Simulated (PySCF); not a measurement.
Run report: C$_{4}$H$_{10}$O$_{3}$Si, excited-state calculation

C$_{4}$H$_{10}$O$_{3}$Si, computed with TDDFT HF/pcSseg-1, vertical, IEF-PCM benzene (non-equilibrium linear response), core orbitals frozen in the response (PySCF 2.14.0).

The geometry comes from this level: GFN2-xTB. It belongs to a series of runs on one base structure; here: solvent benzene; HF/pcSseg-1; 12 states.

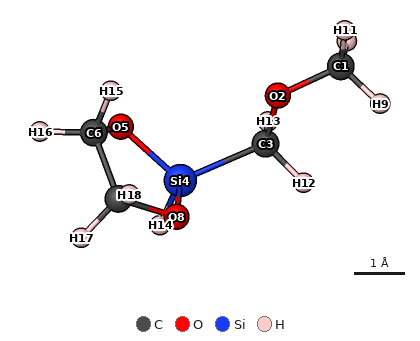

Figure 1. The structure as given in the input (ball-and-stick view, seen at an oblique angle; atoms are numbered from 1 in the order of the input). Bond lengths as drawn: C–C 1.54 Å, C–H 1.09 to 1.10 Å, C–O 1.40 to 1.41 Å, C–Si 1.90 Å, H–Si 1.46 Å and O–Si 1.64 Å.

**The input**
```
{"job": {"kind": "uv", "xc": "HF", "basis": "pcSseg-1", "solvent": "benzene", "nstates": 12, "ntriplets": 2, "tda": false}, "charge": 0, "multiplicity": 1}
C      3.013998     0.506309     0.020314
O      1.633618     0.359856    -0.174974
C      1.265156    -0.931613    -0.603073
Si    -0.622711    -0.988905    -0.763746
O     -1.297156     0.255519    -1.585873
C     -2.143927     1.017895    -0.768837
C     -2.401406     0.215638     0.522057
O     -1.351708    -0.698005     0.673374
H      3.380905    -0.186577     0.788928
H      3.569823     0.322931    -0.908775
H      3.180005     1.531799     0.345586
H      1.611903    -1.687579     0.112808
H      1.737834    -1.169628    -1.564609
H     -1.083768    -2.241588    -1.360840
H     -1.648753     1.966926    -0.543489
H     -3.073103     1.213289    -1.309286
H     -3.341904    -0.339877     0.441473
H     -2.437565     0.859925     1.402546
```

The first line tells a small driver script what to run in PySCF; the rest is the geometry in Å.

Command:
```bash
OMP_NUM_THREADS=1 python <driver script> task.json out
```

**The program's output**
```
final grid: 144104 points
cycle   1  E = -670.6127581325  dE =  1.770e+00  |g| = 8.852e-01  |ddm| = 3.625e+00
cycle   2  E = -670.7466126227  dE = -1.339e-01  |g| = 5.150e-01  |ddm| = 8.017e-01
cycle   3  E = -670.7923926694  dE = -4.578e-02  |g| = 7.820e-02  |ddm| = 3.140e-01
cycle   4  E = -670.7941879048  dE = -1.795e-03  |g| = 1.626e-02  |ddm| = 9.540e-02
cycle   5  E = -670.7942722534  dE = -8.435e-05  |g| = 3.710e-03  |ddm| = 2.309e-02
cycle   6  E = -670.7942774542  dE = -5.201e-06  |g| = 8.257e-04  |ddm| = 6.188e-03
cycle   7  E = -670.7942778114  dE = -3.572e-07  |g| = 2.624e-04  |ddm| = 1.768e-03
cycle   8  E = -670.7942778450  dE = -3.357e-08  |g| = 8.679e-05  |ddm| = 5.044e-04
cycle   9  E = -670.7942778486  dE = -3.599e-09  |g| = 3.200e-05  |ddm| = 1.590e-04
cycle  10  E = -670.7942778490  dE = -3.840e-10  |g| = 7.531e-06  |ddm| = 4.976e-05
converged SCF energy = -670.7942778490

Static polarisability (au): isotropic 71.846, principal 61.837 73.210 80.490

Singlet excitations
state   eV       nm        f      main configurations
  1   9.3578    132.5   0.00960   H->L+2 0.68
  2   9.5171    130.3   0.04087   H-1->L+1 0.41, H-1->L+3 0.14, H-1->L+5 0.10
  3   9.6536    128.4   0.11113   H->L+3 0.24, H->L+1 0.19, H->L 0.14
  4   9.9673    124.4   0.00831   H-2->L+1 0.44, H-2->L 0.27
  5  10.1653    122.0   0.32159   H->L 0.32, H-2->L+2 0.13, H->L+3 0.12
  6  10.2685    120.7   0.21677   H-1->L 0.47, H-1->L+3 0.10, H-1->L+2 0.08
  7  10.4696    118.4   0.06029   H-2->L+2 0.35
  8  10.7802    115.0   0.03808   H-2->L+8 0.16, H-2->L+9 0.10, H-2->L+5 0.09
  9  10.9778    112.9   0.22956   H->L+1 0.11, H-2->L+2 0.10, H-2->L+7 0.10
 10  10.9936    112.8   0.02929   H-3->L+1 0.21, H-1->L+3 0.09, H-1->L+5 0.09
 11  11.0211    112.5   0.02032   H-1->L+5 0.18, H-1->L+3 0.16, H-3->L+1 0.14
 12  11.2301    110.4   0.17575   H-2->L+4 0.44, H-4->L+1 0.10

Triplet excitations (Tamm-Dancoff, eV): 8.7423 8.8048
```

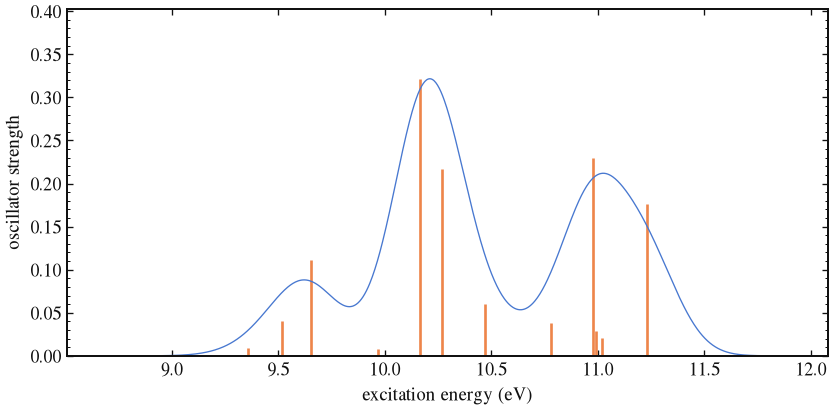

Figure 2. Computed excitations as sticks (degenerate states added up, dark ones marked on the axis), with a Gaussian envelope of 0.35 eV full width at half maximum, scaled to the tallest. Of the 12 states the lowest lies at 9.36 eV (f = 0.010); the strongest line is at 10.17 eV, or 122 nm (f = 0.322).

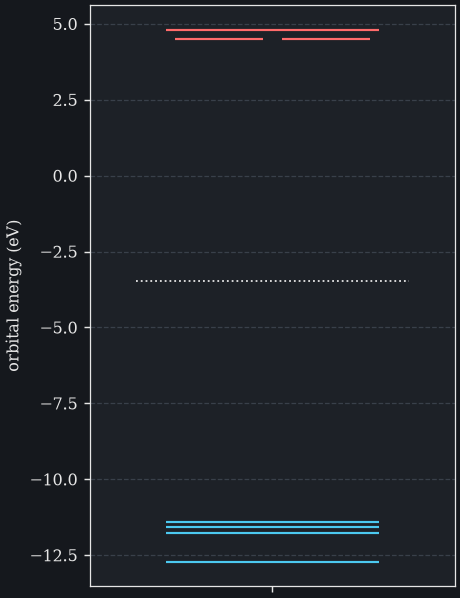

Figure 3. Orbital energies near the frontier; the dotted line parts filled from empty levels, and levels within 0.02 eV of each other stand side by side. Highest filled −11.42 eV, lowest empty 4.49 eV, 15.91 eV apart.

**Results in brief**

```csv
quantity,value
outcome,converged
total energy,−670.794278 hartree
HOMO,−11.42 eV
LUMO,4.49 eV
dipole moment,0.64 D
mean polarisability,71.85 a.u.
lowest singlet excitation,9.36 eV
hardware,"1 CPU thread, shared host"
wall time,17 s
peak memory,1 GiB
```

**Notes**

Settings chosen away from the usual ones: solvent benzene; HF/pcSseg-1; 12 states.

Hardware used: one thread of AMD EPYC 7B13. The machine was shared with other jobs.
